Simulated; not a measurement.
**From PBE to G0W0: SiGeH2 (chair-type functionalised monolayer)**

Wanted: the fundamental gap of SiGeH2 (chair-type functionalised monolayer) with a many-body correction, and what it costs.

Method: PBE, then G0W0 on it, plane waves, PAW.

### Step 1. Set-up

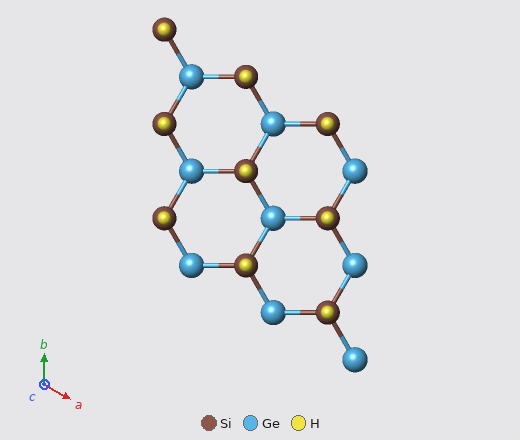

Start, viewed from above; silicon brown, germanium blue, hydrogen yellow. 3×3×1 cells are drawn.

The cell holds 4 atoms: 1 Si, 1 Ge and 2 H. Cell: a = 3.973 Å, b = 3.973 Å, c = 30.700 Å, α = 90.0°, β = 90.0°, γ = 120.0°. Vacuum lies along c.

The structure was relaxed with PBE. The runs that relaxed it are not among those shown. The Coulomb interaction is cut off across the vacuum.

### Step 2. Bands along the symmetry lines

The cheap functional maps the bands first; the places of the edges decide which points the dearer methods must see.

This step: DFT, PBE, plane waves, PAW; PAW set soft_1.

input.yaml

```yaml
crystal:
  lattice:
    - [3.9728191049, 0.0, 0.0]
    - [-1.9864095525, 3.4405622695, 0.0]
    - [0.0, 0.0, 30.7]
  atoms:
    - { symbol: Si, position: [0.3333333333, 0.6666666667, 0.5125844937] }
    - { symbol: Ge, position: [0.6666666667, 0.3333333333, 0.4890252892] }
    - { symbol: H, position: [0.3333333333, 0.6666666667, 0.5614593608] }
    - { symbol: H, position: [0.6666666667, 0.3333333333, 0.4385406392] }
  periodic: [true, true, false]
kpoints:
  mp_grid: { grid: [6, 6, 1] }
  band_path:
    path:
      - [0, 0, 0]
      - [0.5, 0, 0]
      - [0.3333333333333, 0.3333333333333, 0]
      - [0, 0, 0]
    npoints: 10
hamiltonian:
  xc: pbe
  pseudopotentials: { kind: paw, paw: { folder: soft_1 } }
scf:
  occupations: { method: fermi_dirac, width: 0.02 }
  n_extra_bands: 5
output:
  eigenvalues: true
  write_density: true
  write_potential: true
  elf: true
  volumetric_format: npy
```

Launch:

```console
$ dft run input.yaml --threads 4 --pin off --max-ram 17510MiB --backend cpu --events-out ev --progress --plain --runs-dir out
```

Numbers of over 12 decimals in the logs are rounded to 6 here.

What it wrote:

```text
scf.n_extra_bands = 5 over 10 filled bands (N_el = 20.0): the run solves 15 bands
Engine: dft, x86_64-unknown-linux-gnu
Pseudopotentials: kind: paw
Pseudopotential: Si, paw, valence charge 4, recommended cutoff 420 eV (normal), soft_1/Si.paw
Pseudopotential: Ge, paw, valence charge 14, recommended cutoff 420 eV (normal), soft_1/Ge.paw
Pseudopotential: H, paw, valence charge 1, recommended cutoff 420 eV (normal), soft_1/H.paw
Functional definition: PBE
  parameter kappa = 0.804
  parameter beta = 0.066725
  exchange = pbe_x(kappa = kappa, mu = beta*pi^2/3)
  correlation = pbe_c(beta = beta)
Crystal: 4 atoms, lattice volume = 419.630 Å³
Basis set: ecut = 420 eV, 8251 PW (Γ)
Bands: 15, of which v1, the nominal top of the filled ones, is band 10 counted from 1 (9 counted from 0)
Symmetry: 6 space group operations
Space group: P3m1 (ITA 156), of the structure as read, at distance tolerance 7.5e-5 Å
k-points: 7 of 36 (time reversal used)
Non-local potential: Si, projectors of the file, l = 0: 2, l = 1: 2, l = 2: 1
Non-local potential: Ge, projectors of the file, l = 0: 2, l = 1: 2, l = 2: 3, l = 3: 1
Non-local potential: H, projectors of the file, l = 0: 2, l = 1: 1
PAW form: soft (Blöchl's): semilocal exchange-correlation on the pseudo side does not see the compensation charge
PAW one-centre angular grid: Si, 110 points (default); XC on 64 Gauss nodes
PAW one-centre angular grid: Ge, 590 points (default); XC on 64 Gauss nodes
PAW one-centre angular grid: H, 110 points (default); XC on 64 Gauss nodes
Initial density: superposition of atomic densities (neutral atoms: chi_scale 0, normalization atom)
Initial wavefunctions: pseudopotential atomic-orbital guess
Functional: x = pbe(κ = 0.804, μ = 0.219515), c = pbe(β = 0.066725)
SCF iter   1: F=—  HF=-4962.890571 eV  |F-HF|=—  |Δ(HF+E_count)|=         —  Δρ=2.40e-2  dr2=2.11e0  ethr=3.10e-3  ⟨swp⟩=11.6  Hψ=966  notcnv=0
preconditioner: auto → none  [insulator: Δε(μ)=1.937 eV  Ē_g=9.938 eV  σ=0.020 eV  W_gap=1.00  n_scr=16 (ndim 8)  ℏωp=5.7 eV  f_vac=0.780  D(μ)=0.00/eV (n_scr^D=0)  ε∞_Penn≈1.3]
SCF iter   2: F=—  HF=-4962.317121 eV  |F-HF|=—  |Δ(HF+E_count)|=   5.73e-1  Δρ=9.29e-3  dr2=3.07e-1  ethr=3.10e-3  ⟨swp⟩=3.1  Hψ=238  notcnv=0  defer=7
SCF iter   3: F=—  HF=-4962.257807 eV  |F-HF|=—  |Δ(HF+E_count)|=   5.93e-2  Δρ=1.87e-3  dr2=7.98e-2  ethr=1.53e-3  ⟨swp⟩=3.6  Hψ=212  notcnv=0  defer=7
SCF iter   4: F=—  HF=-4962.244722 eV  |F-HF|=—  |Δ(HF+E_count)|=   1.31e-2  Δρ=1.08e-3  dr2=1.44e-2  ethr=3.99e-4  ⟨swp⟩=4.0  Hψ=215  notcnv=0  defer=7
SCF iter   5: F=—  HF=-4962.242258 eV  |F-HF|=—  |Δ(HF+E_count)|=   2.46e-3  Δρ=4.45e-4  dr2=6.34e-4  ethr=7.18e-5  ⟨swp⟩=3.4  Hψ=195  notcnv=0  defer=7
SCF iter   6: F=—  HF=-4962.242288 eV  |F-HF|=—  |Δ(HF+E_count)|=   3.04e-5  Δρ=7.92e-5  dr2=1.44e-5  ethr=3.17e-6  ⟨swp⟩=3.1  Hψ=203  notcnv=0  defer=7
SCF iter   7: F=—  HF=-4962.242318 eV  |F-HF|=—  |Δ(HF+E_count)|=   2.97e-5  Δρ=2.20e-5  dr2=1.32e-6  ethr=7.22e-8  ⟨swp⟩=2.0  Hψ=172  notcnv=0  defer=7
SCF iter   8: F=-4962.242318 eV  HF=-4962.242318 eV  |F-HF|=1.31e-8  |Δ(HF+E_count)|=   4.69e-7  Δρ=4.27e-6  dr2=8.11e-8  ethr=5.00e-10  ⟨swp⟩=14.3  Hψ=705  notcnv=0
SCF 1 converged in 8 iterations: F = -4962.242318 eV  dr2 = 8.11e-8
  greatest PAW one-centre occupation: 0.998 electrons in one spin orbital (limit 2), on the Ge atom at site 1 (counted from 0), in its partial waves of l = 2
NSCF: frozen V_eff on 31 k-points
WARN: The output density's exchange-correlation potential varies sharply where the density is thin. Do not read a vacuum level from v_tot or v_xc, or from such a field of the output density. On a cell that repeats whose density bears no net charge and no dipole along the vacuum's axis use v_es (v_loc + v_h of the components); under efield.dipole_correction with no amplitude use v_es + v_field, which holds any externa [...]
SCF converged after 8 iterations
Free energy (F): -4962.242318 eV
Harris-Foulkes:  -4962.242318 eV  (|F-HF|=1.31e-8)
Internal energy: -4962.242318 eV  (E = F + TS)
E sigma→0 (E₀):  -4962.242318 eV
Fermi energy:    -4.147831 eV
--- Per-component energies (eV) ---
  E_band       = -383.623453
  E_kinetic    = 158.703880
  E_local      = -20404.773512  (includes V_loc(G=0)·N_el)
  E_nonlocal   = 242.688756
  E_hartree    = 10025.386793
  E_xc         = -144.628222
  E_vxc        = -134.091266  (∫ρ·V_xc dr)
  E_paw        = -2527.399488  (= ΣΔE_a)
  E_vpaw       = -296.933706  (= ΣTr[D̂ρ^β])
  E_aug_tail   = -0.001864  (compensation charges beyond the density's cutoff)
  E_ewald      = 7687.781339
  E_smearing   = -0.000000  (= −TS)
  E_closure    = 0.000000  (closes the sum)
  Σ components = -4962.242318   (vs F -4962.242318, Δ=0.00e0)
--- Band table (eV; the first three rows and the last of 7) ---
  k-point 0: bands = [... 6 lower, -10.9944, -7.5102, -5.0521, -5.0521, -3.2574, -1.0955 (-1.0955°), -1.0178, -1.0178, ... 1 higher]
  k-point 1: bands = [... 6 lower, -10.9860, -7.5323, -6.8911, -5.5568, -2.3327, -0.9056 (-0.9055°), -0.6387 (-0.6387°), -0.0532, ... 1 higher]
  k-point 2: bands = [... 6 lower, -11.4157, -8.4338, -7.6215, -6.2499, -2.7956, -0.7461, -0.3492 (-0.3491°), 0.7241, ... 1 higher]
  k-point 6: bands = [... 6 lower, -12.5898, -8.3111, -8.0960, -7.9758, -0.8190, -0.4711, -0.1949, 1.6854, ... 1 higher]
  ° read free of the cell's end (the report's vacuum.weakly_bound_levels)
```

Wall time 1.5 s (4 threads of AMD EPYC 9R45, shared host); peak memory 0.61 GiB; 5.2 s of CPU time.

This step gave:

| Property | Result |
| --- | --- |
| filled bands | 10 |
| gap | 1.795 eV |
| valence top at | Γ |
| conduction bottom at | Γ |
| least direct gap | 1.795 eV |
| cell height | 30.7 Å |
| thickness between outer atoms | 3.774 Å |
| ionisation potential (top face) | 5.035 eV |
| electron affinity (top face) | 3.240 eV |

The gap is direct, at Γ.

The electronic bands at the labelled points (eV, zero at the top of the highest nominally filled band):

```csv
point,band 7,band 8,band 9,band 10,band 11,band 12,band 13,band 14
Γ,-5.94,-2.46,0.00,0.00,1.79,3.96,4.03,4.03
M,-7.17,-3.58,-2.73,-1.47,2.12,3.80,4.72,6.52
K,-7.54,-3.26,-3.04,-2.92,4.23,4.58,4.86,6.74
Γ,-5.94,-2.46,0.00,0.00,1.79,3.96,4.03,4.03
```

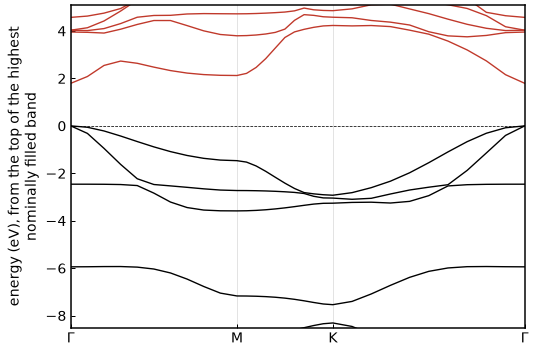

Electronic bands along the path; lines of filled and empty bands in two colours.

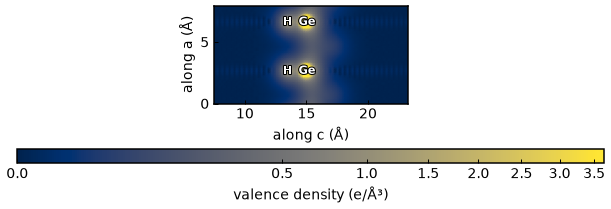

Valence density in the ca plane at fractional y = 0.333, with atoms of Ge and H within 0.2 Å of it. It is the smooth field of the valence electrons, not physical close to the nuclei. The colour scale is stretched toward low values. The far vacuum is left out of the map.

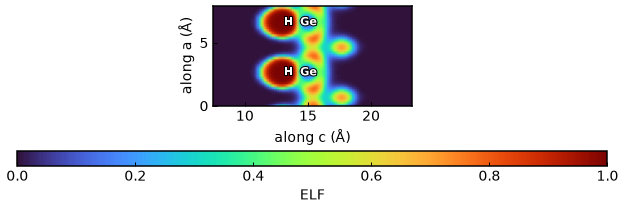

ELF in the ca plane at fractional y = 0.333, with atoms of Ge and H within 0.2 Å of it. It is the smooth field of the valence electrons, not physical close to the nuclei. The far vacuum is left out of the map.

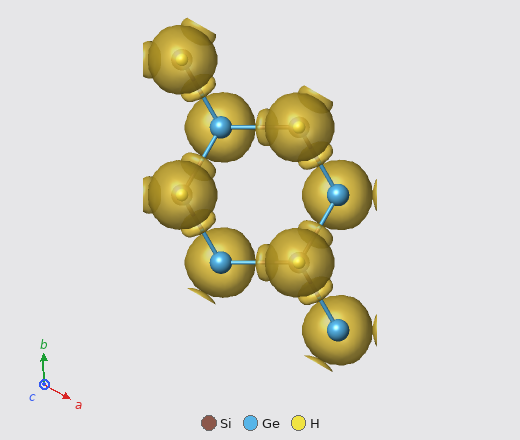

Surface of ELF = 0.85. 2×2×1 cells are drawn.

### Step 3. One-shot GW

G0W0 replaces the xc potential by the self-energy, built once from these orbitals. Only a window of levels is corrected, while the sums run over the empty bands that the input names. This step takes PAW set soft_1 files.

This step: G0W0 on PBE, plane waves, PAW; PAW set soft_1.

input.yaml, the sections that differ from step 2:

```yaml
kpoints:
  mp_grid: { grid: [6, 6, 1] }
scf:
  occupations: { method: fixed }
  convergence: { dr2_threshold: 1.0e-10 }
gw:
  n_empty_bands: 813
  ecut_chi: 90.0
  qp_bands: [v2, c2]
  qp_kpoints: band_edges
  screening: { model: contour_deformation }
# crystal, hamiltonian: as in step 2
# output: removed
```

What it wrote:

```text
[...]
Crystal: 4 atoms, lattice volume = 419.630 Å³
Basis set: ecut = 420 eV, 8251 PW (Γ)
Bands: 14, of which v1, the nominal top of the filled ones, is band 10 counted from 1 (9 counted from 0)
[... 1 set-up line as in the run before ...]
[...]
k-points: 7 of 36 (time reversal used)
[...]
SCF iter   1: F=—  HF=-4962.890785 eV  |F-HF|=—  |Δ(HF+E_count)|=         —  Δρ=2.40e-2  dr2=2.10e0  ethr=3.10e-3  ⟨swp⟩=6.9  Hψ=603  notcnv=0  defer=13
[...]
SCF iter  11: F=-4962.242318 eV  HF=-4962.242318 eV  |F-HF|=3.27e-11  |Δ(HF+E_count)|=  1.40e-10  Δρ=6.25e-8  dr2=1.60e-11  ethr=1.00e-12  ⟨swp⟩=11.1  Hψ=603  notcnv=0
SCF 1 converged in 11 iterations: F = -4962.242318 eV  dr2 = 1.60e-11
[...]
NSCF: frozen V_eff on 7 k-points
G₀W₀ screening: q 1/7
[... further progress lines ...]
SCF converged after 11 iterations
Free energy (F): -4962.242318 eV
[...]
Internal energy: -4962.242318 eV  (E = F + TS)
E sigma→0 (E₀):  -4962.242318 eV
Fermi energy:    -5.052455 eV
[...]
--- Band table (eV; the first three rows and the last of 7) ---
  k-point 0: bands = [... 6 lower, -10.9948, -7.5105, -5.0525, -5.0525, -3.2576, -1.0956, -1.0181, -1.0181]
  k-point 1: bands = [... 6 lower, -10.9864, -7.5326, -6.8914, -5.5571, -2.3330, -0.9057 (-0.9057°), -0.6389, -0.0536]
  k-point 2: bands = [... 6 lower, -11.4161, -8.4341, -7.6218, -6.2503, -2.7958, -0.7463, -0.3494, 0.7240]
  k-point 6: bands = [... 6 lower, -12.5901, -8.3114, -8.0963, -7.9761, -0.8192, -0.4714, -0.1951, 1.6851]
  ° read free of the cell's end (the report's vacuum.weakly_bound_levels)
--- G₀W₀: contour deformation, 6 samples at zero and on the imaginary axis and 2 off it, 36 q-points, 813 empty bands' worth ---
  eigenvalues of the whole cell's RPA ε∞ on this k-mesh (on a slab, of 1 + 4πα/V) = 1.1135, 2.6775, 2.6775; static W/v taken at q = 0 is 0.582479
  bands read: the sum over 823 bands ends inside a degenerate multiplet in 1 slot, whose members it reads at an even weight; the widest, k=0: bands 823 to 824 (counted from 1) at 1/2 each
  gw.qp_kpoints: band_edges: 5 of 7 stored k-points solved, in 1 pass; an edge of the gap read off the rows below is read off those points alone
    valence top: of the k-points left out ik 5 came nearest to being solved in a further pass, in band 10 (counted from 1, as in the quasiparticle table): it holds the edge there only if its correction is more favourable than any solved in that band by at least 2.298 eV; those differ by 0.071 eV
    conduction bottom: of the k-points left out ik 5 came nearest to being solved in a further pass, in band 11 (counted from 1, as in the quasiparticle table): it holds the edge there only if its correction is more favourable than any solved in that band by at least 1.783 eV; those differ by 0.110 eV
    ik  band        ε_KS         Σx   Σc(E_QP)       V_xc       Z   E_QP_lin       E_QP  E_QP is
     0     9     -5.0525   -15.0437     0.7902   -13.4893  0.7332    -5.8407    -5.8167  root
     0    10     -5.0525   -15.0437     0.7902   -13.4893  0.7332    -5.8407    -5.8167  root
     0    11     -3.2576    -9.1060    -3.2573   -12.9509  0.7419    -2.6570    -2.6701  root
     0    12     -1.0956    -2.7752    -2.3991    -5.6899  0.8024    -0.5702    -0.5801  root
     1     9     -6.8914   -14.9098     1.4096   -12.6969  0.7117    -7.7274    -7.6947  root
     1    10     -5.5571   -14.8642     0.9490   -13.1325  0.7284    -6.3670    -6.3399  root
     1    11     -2.3330    -7.6512    -3.4738   -11.6677  0.7384    -1.7783    -1.7902  root
     1    12     -0.9057    -4.4556    -3.0338    -8.0541  0.7650    -0.3275    -0.3411  root
     2     9     -7.6218   -16.0874     2.4647   -12.4665  0.7085    -8.8595    -8.7780  root
     2    10     -6.2503   -14.8841     1.2615   -12.8011  0.7207    -7.1035    -7.0717  root
     2    11     -2.7958    -7.0149    -3.3634   -10.8669  0.7443    -2.2979    -2.3073  root
     2    12     -0.7463    -4.1179    -3.3241    -7.9683  0.7567    -0.2114    -0.2202  root
     3     9     -7.7779   -15.9926     2.4743   -12.3719  0.7060    -9.0039    -8.9243  root
     3    10     -6.5189   -14.9230     1.3891   -12.6982  0.7179    -7.3883    -7.3547  root
     3    11     -2.9287    -7.1750    -3.3583   -11.0113  0.7433    -2.4421    -2.4508  root
     3    12     -1.2537    -4.3288    -3.3505    -8.1933  0.7582    -0.7281    -0.7398  root
     4     9     -7.6373   -16.0452     2.4736   -12.4143  0.7080    -8.8765    -8.7946  root
     4    10     -6.6040   -14.4900     1.3290   -12.3281  0.7170    -7.4716    -7.4369  root
     4    11     -1.1861    -6.0695    -3.5698   -10.1954  0.7418    -0.6160    -0.6299  root
     4    12     -1.0833    -6.5737    -3.6981   -10.8162  0.7303    -0.5254    -0.5388  root
```

The job ended after 3.6 min (4 threads; peak memory 11 GiB).

This step gave:

| Quantity | Value |
| --- | --- |
| bands summed | 823 |
| plane waves in the screening matrix | 785 |
| q-points in the mesh | 36 |
| G0W0 gap on the mesh | 3.147 eV |
| k of the valence top | 0, 0, 0 |
| k of the conduction bottom | 0, 0, 0 |
| starting gap on the mesh | 1.795 eV |
| Z at the valence top | 0.7332 |
| Z at the conduction bottom | 0.7419 |
| least direct G0W0 gap on the computed points | 3.147 eV |

The gap on the mesh goes from 1.79 eV to 3.15 eV, a correction of +1.35 eV. Between the two edge states, bare exchange in place of the xc potential would open the gap by 5.40 eV, and correlation takes back 4.05 eV.

Limits: finite bands, cutoff and mesh; coarse mesh for a sheet; no spin-orbit coupling. v1 is the top filled band, c1 the lowest empty one. The levels before and after the correction (eV, zero at the valence-band top of each column):

```csv
,conduction bottom,valence top
Kohn-Sham,1.79,0.00
G0W0,3.15,0.00
```

```csv
,level,occupation,energy (eV)
Kohn-Sham,Γ v2-v1,2,0.000
Kohn-Sham,Γ c1,0,1.795
Kohn-Sham,Γ c2,0,3.957
G0W0,Γ v2-v1,2,0.000
G0W0,Γ c1,0,3.147
G0W0,Γ c2,0,5.237
```

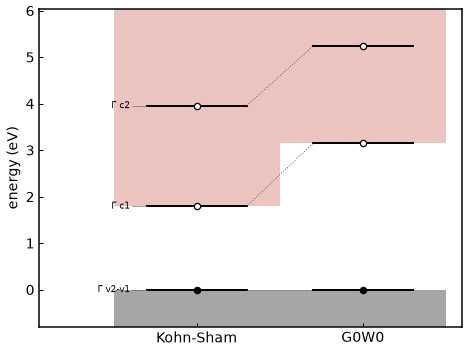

Levels before and after the correction. Shaded: valence and conduction bands. Filled marks are occupied levels, open marks empty ones.

The parts of the quasiparticle energy at the two band edges (eV; QP = start + Σx + Σc − Vxc):

```csv
run,edge,start,Σx,Σc,Vxc,Z,QP
G0W0,valence top,-5.05,-15.04,0.79,-13.49,0.73,-5.82
G0W0,conduction bottom,-3.26,-9.11,-3.26,-12.95,0.74,-2.67
```

### Step 4. What spin-orbit coupling does to the gap

The many-body steps leave out spin-orbit coupling, so its effect is taken from a two-component run, with twice the bands.

This step: DFT, PBE with spin-orbit coupling, plane waves, PAW; PAW set soft_1.

input.yaml: that of step 3 with these lines changed.

```diff
@@ -13,13 +13,19 @@
   mp_grid: { grid: [6, 6, 1] }
+  band_path:
+    path:
+      - [0, 0, 0]
+      - [0.5, 0, 0]
+      - [0.3333333333333, 0.3333333333333, 0]
+      - [0, 0, 0]
+    npoints: 10
 hamiltonian:
   xc: pbe
-  pseudopotentials: { kind: paw, paw: { folder: soft_1 } }
+  pseudopotentials: { kind: paw_fr, paw: { folder: soft_1 } }
 scf:
   occupations: { method: fixed }
-  convergence: { dr2_threshold: 1.0e-10 }
-gw:
-  n_empty_bands: 813
-  ecut_chi: 90.0
-  qp_bands: [v2, c2]
-  qp_kpoints: band_edges
-  screening: { model: contour_deformation }
+  n_extra_bands: 10
+magnetization:
+  noncollinear: true
+  spin_orbit: true
+output:
+  eigenvalues: true
```

What it wrote:

```text
[...]
non-collinear run that drives no moment, with spin-orbit: no starting moment large enough to seed its density (crystal.atoms[].spin), no starting occupations that ask for one, no magnetisation constraint and no magnetic field, so the semilocal B_xc is pinned to zero
Crystal: 4 atoms, lattice volume = 419.630 Å³
Basis set: ecut = 420 eV, 8251 PW (Γ)
Bands: 30, of which v1, the nominal top of the filled ones, is band 20 counted from 1 (19 counted from 0)
Symmetry: 6 space group operations + 6 with time reversal
[...]
k-points: 7 of 36 (time reversal used)
Projection manifold: j_resolved (fully-relativistic pseudo-atomic orbitals)
[...]
SCF iter   1: F=—  HF=-4962.992787 eV  |F-HF|=—  |Δ(HF+E_count)|=         —  Δρ=2.40e-2  dr2=2.11e0  dr2_m=0.00e0 (ungated)  ethr=3.10e-3  |M|=0.00e0 ∫|m|=0.00e0 μB  |m|>n=0.0e0 m-floor=0.0e0 τ_xc=0.0e0  β_m=0.30  ⟨swp⟩=7.0  Hψ=1114  notcnv=0  defer=40
[...]
SCF iter   8: F=-4962.343537 eV  HF=-4962.343537 eV  |F-HF|=3.74e-8  |Δ(HF+E_count)|=   7.91e-7  Δρ=4.05e-6  dr2=8.80e-8  dr2_m=0.00e0 (ungated)  ethr=5.00e-10  |M|=0.00e0 ∫|m|=0.00e0 μB  |m|>n=0.0e0 m-floor=0.0e0 τ_xc=0.0e0  ⟨swp⟩=24.1  Hψ=2249  notcnv=0
SCF 1 converged in 8 iterations: F = -4962.343537 eV  dr2 = 8.80e-8
[...]
SCF converged after 8 iterations
Magnetization: |M| = 0.0000 μB,  M = (+0.0000, +0.0000, +0.0000) μB
Absolute magnetization: 0.0000 μB (∫|m|)
  site 0: m = (+0.0000, +0.0000, +0.0000) μB, |m| = 0.0000 μB  (R = 0.62 Å)
  site 1: m = (+0.0000, +0.0000, +0.0000) μB, |m| = 0.0000 μB  (R = 0.64 Å)
  site 2: m = (+0.0000, +0.0000, +0.0000) μB, |m| = 0.0000 μB  (R = 0.62 Å)
  site 3: m = (+0.0000, +0.0000, +0.0000) μB, |m| = 0.0000 μB  (R = 0.64 Å)
Free energy (F): -4962.343537 eV
[...]
Internal energy: -4962.343537 eV  (E = F + TS)
E sigma→0 (E₀):  -4962.343537 eV
Fermi energy:    -4.997012 eV
[...]
--- Band table (eV; the first three rows and the last of 7) ---
  k-point 0: bands = [... 16 lower, -5.1093, -5.1093, -4.9970, -4.9970, -3.2570, -3.2570, -1.1037 (-1.1037°), -1.1037 (-1.1037°), ... 6 higher]
  k-point 1: bands = [... 16 lower, -6.9103, -6.8737, -5.5575, -5.5555, -2.3377, -2.3283, -0.9172 (-0.9171°), -0.8955 (-0.8955°), ... 6 higher]
  k-point 2: bands = [... 16 lower, -7.6288, -7.6161, -6.2502, -6.2495, -2.7969, -2.7938, -0.7486, -0.7439, ... 6 higher]
  k-point 6: bands = [... 16 lower, -8.1139, -8.0838, -7.9732, -7.9679, -0.8293, -0.8089, -0.4725, -0.4694, ... 6 higher]
  ° read free of the cell's end (the report's vacuum.weakly_bound_levels)
```

The job ended after 7.2 s (4 threads; peak memory 1.3 GiB; 27 s of CPU time).

This step gave:

* filled bands: 20
* gap: 1.740 eV
* valence top at: Γ
* conduction bottom at: Γ
* least direct gap: 1.740 eV
* cell height: 30.7 Å
* thickness between outer atoms: 3.774 Å
* ionisation potential (top face): 4.980 eV
* electron affinity (top face): 3.240 eV

The gap stands −0.05 eV against PBE.

With spin-orbit coupling the PBE gap goes from 1.795 eV to 1.740 eV, a change of −0.055 eV, read at the same corners and edge points and on the mesh. Added to the G0W0 gap, 3.147 eV, it gives 3.092 eV.

### Step 5. Outcome

```
PBE gap                    : 1.79 eV, direct
G0W0 gap on the mesh       : 3.15 eV, from k = Γ to k = Γ
with the spin-orbit change : 3.09 eV
GW settings                : 6×6×1 mesh, 813 empty bands, screening to 90 eV, PAW set soft_1 files
known limits               : not at the basis limit; coarse mesh for a sheet
```

**Reading.** G0W0 changes the gap by +1.35 eV, from 1.79 eV to 3.15 eV on the mesh: the valence edge shifts by −0.76 eV and the conduction edge by +0.59 eV on the run's own scale; in a sheet such absolute shifts are far from their band limit. Z is 0.73 and 0.74 at the edges, as usual for well-defined quasiparticles. The GW step took 3.6 min, about 147 times the 1.5 s of the PBE step. The run is at finite bands, cutoff and mesh; with a second rung (823 bands and 90 eV gave 3.15 eV, 1504 bands and 135 eV 3.15 eV), a line in one over the bands estimates the limit at 3.15 eV on this mesh. The mesh in the plane is coarse for a sheet; gap and any exciton binding can still move on denser ones.

[Paths, hosts, dates, memory and timing lines, banners, echoed tables and standing remarks are left out of the program output.]

[Logs are printed without paths, hosts, clocks, repeated set-up lines and the standing remarks that a program may print on its own settings, such as how far it seeks lower states.]

[Runs of the session that timed out or met a known fault of the program may be left out.]

[Cells called generated may have been cut or substituted from an entry of the Crystallography Open Database or the Materials Project.]

[Hosts, paths, dates, database ids (printed as entryN), source tags and the programs' standing remarks are cut or masked in the printed files.]
